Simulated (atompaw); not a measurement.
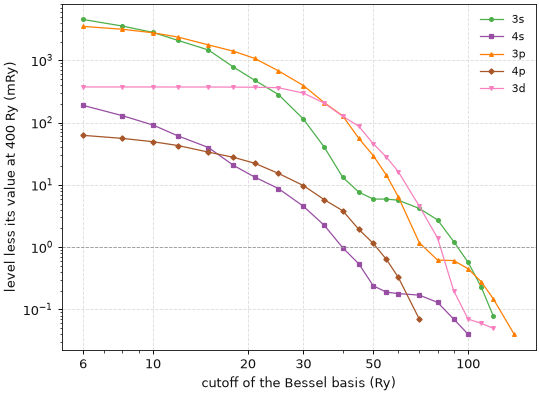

*The pseudo-atom Hamiltonian at the reference potential is diagonalised in spherical Bessel functions (20 bohr box) up to the cutoff. Curves: distance of each valence level from its value at 400 Ry.*

- Cutoffs from which each level stays within 1 mRy: 3s: 100 Ry; 4s: 40 Ry; 3p: 80 Ry; 4p: 55 Ry; 3d: 90 Ry.
- Cutoffs for 10 and 1 mRy in the occupation-weighted sum of levels: 90 Ry and 140 Ry, on the ladder of cutoffs that was run.

Run report: Co, pseudopotential generation

System: cobalt (Co, Z = 27), core [Ne], reference valence 3s2 3p6 3d8 4s1 4p0, valence charge 17.
Method: PAW (atompaw) potential, PBEsol, scalar-relativistic, made with atompaw 4.2.0.5.

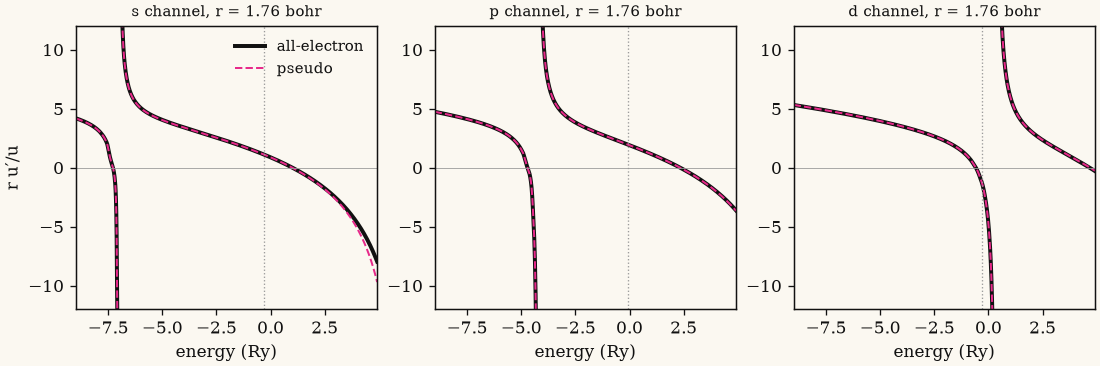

*Logarithmic derivatives r u′/u at the test radius against energy, all-electron atom (solid) and pseudo-atom (dashed). Here u = r R(r). The dotted line marks the reference energy of the channel.*

- Zeros of the logarithmic derivative: s: all-electron -7.3 and 1.0 Ry, pseudo -7.3 and 1.0 Ry; p: all-electron -4.7 and 2.3 Ry, pseudo -4.7 and 2.3 Ry; d: all-electron -0.6 and 4.7 Ry, pseudo -0.6 and 4.7 Ry.
- Poles, where the radial function vanishes at the test radius: s: all-electron at -7.0 Ry, pseudo at -7.0 Ry; p: all-electron at -4.2 Ry, pseudo at -4.2 Ry; d: all-electron at 0.4 Ry, pseudo at 0.4 Ry.

These pictures come from the run below.

## Input
```
Co 27
GGA-PBESOL scalarrelativistic loggrid 1500 logderivrange -9 5 351
4 4 3 0 0 0
4 0 1
4 1 0
3 2 8
0 0 0
c
c
v
v
c
v
v
v
2
1.75 1.68 1.35 0.95
n
n
y
1.9
n
bloechl besselshape
3 0 troulliermartins
```

The lines that ask for output files, and the closing END, are left off the end of the input.

Launched with:
```bash
atompaw < Co.input > Co.log
```

## The program's output
```
 Completed calculations for Co (AE)

 Exchange-correlation type: GGA, Perdew-Burke-Ernzerhof modified (PBEsol)

 Radial integration grid is logarithmic
 r0 =   3.0804019E-04 h =   8.3170852E-03   n =      1500 rmax =   8.0000000E+01

 Scalar relativistic calculation

 AEatom converged in  37 iterations
   nz     =  27.00
   delta  =       8.900711358792E-17

 All Electron Orbital energies:
  n  l      occupancy      energy
  1  0      2.0000000E+00 -5.5718046E+02
  2  0      2.0000000E+00 -6.5616816E+01
  3  0      2.0000000E+00 -7.1541059E+00
  4  0      1.0000000E+00 -3.2181458E-01
  2  1      6.0000000E+00 -5.6167572E+01
  3  1      6.0000000E+00 -4.4719455E+00
  4  1      0.0000000E+00 -5.5747078E-02
  3  2      8.0000000E+00 -3.1293323E-01

 Total energy
   Total                    :    -2783.89324878695379

 ---
 Completed calculations for Co (SC)

 Exchange-correlation type: GGA, Perdew-Burke-Ernzerhof modified (PBEsol)

 Radial integration grid is logarithmic
 r0 =   3.0804019E-04 h =   8.3170852E-03   n =      1500 rmax =   8.0000000E+01

 Scalar relativistic calculation

 SCatom converged in   4 iterations
   nz     =  27.00
   delta  =       2.661593952412E-17

 Valence Electron Orbital energies:
  n  l      occupancy      energy
   3  0      2.0000000E+00 -7.1541059E+00
   4  0      1.0000000E+00 -3.2181458E-01
   3  1      6.0000000E+00 -4.4719455E+00
   4  1      0.0000000E+00 -5.5747078E-02
   3  2      8.0000000E+00 -3.1293323E-01

 Total energy
   Total                    :    -2783.89324878422349
   Valence                  :     -373.68935137302333

 PAW parameters:
       lmax =            2
         rc =    1.7582397720845502
        irc =         1041
   rc_shape =    1.6866095216021399
    rc_vloc =    1.3585690904440262
    rc_core =   0.94999348893145563
   Vloc: Norm-conserving Troullier-Martins with l= 3;e=   0.0000E+00
   Projector type: Bloechl + Gram-Schmidt ortho.
   Bessel compensation charge shape zeroed at   1.6866E+00

 Number of basis functions     6
 No.   n  nodes  l      Energy         Cp coeff         Occ
  1    3    2    0   -0.7154106E+01 -0.8436070E+01  0.2000000E+01
  2    4    3    0   -0.3218146E+00 -0.1191863E+02  0.1000000E+01
  3    3    1    1   -0.4471945E+01 -0.3976505E+00  0.6000000E+01
  4    4    2    1   -0.5574708E-01 -0.2892322E+00  0.0000000E+00
  5    3    0    2   -0.3129332E+00  0.6136404E+01  0.8000000E+01
  6  999    1    2    0.1900000E+01  0.1036618E+02  0.0000000E+00

 Eigenvalues of overlap operator (in the basis of projectors):
    1        2.45725165E-01
    2        9.83945007E-01
    3        1.05861750E+00
    4        7.17623444E+00
    5        9.62242466E+00
    6        4.41499198E+01

 Orbital leakage outside PAW augmentation regions
   orb  is_core?  %out_of_sphere
   1 0    T           0.00
   2 0    T           0.00
   3 0    F           0.63
   4 0    F          88.73
   2 1    T           0.00
   3 1    F           1.58
   4 1    F          97.62
   3 2    F          17.23

 Summary of PAW energies
   Total valence energy     :   -373.68934712656119
   Smooth energy            :     10.15409524602390
   One center               :   -383.84344237258512
   Smooth kinetic           :    112.75358293770751
   Vloc energy              :    -81.70954252202564
   Smooth exch-corr         :    -28.67603466500869
   One-center xc            :    -87.83250607141495
```

## Summary

- outcome: generated
- cutoffs needed: 90 Ry and 140 Ry (the cutoffs, on a coarse ladder, from which the occupation-weighted sum of valence levels, in a spherical-Bessel basis at the reference potential, stays within 10 and 1 mRy of its value at 400 Ry); ghost states and empty shells don't enter this sum
- ghost test: no ghost state below the valence levels in the s, p, d, f channels (spherical-Bessel basis up to 400 Ry, 20 bohr box)
- lowest eigenvalue of the overlap operator S in a Bessel basis (separate test): 0.49 (s channel)
- overlap eigenvalues printed by atompaw (projector basis): 0.246, 0.984, 1.06, 7.18, 9.62, 44.1
- share of each valence orbital outside the PAW sphere: 3s 1 %, 4s 89 %, 3p 2 %, 4p 98 %, 3d 17 %
- range over which the phases arctan(r u′/u) at the test radius agree within 0.05 rad (a looser test near the poles than one of phase shifts): s: over the whole range computed; p: over the whole range computed; d: over the whole range computed
- valence energy, all-electron and PAW: −373.6894 and −373.6893 Ry
- hardware: 1 CPU thread, shared host
- wall time: 7 s
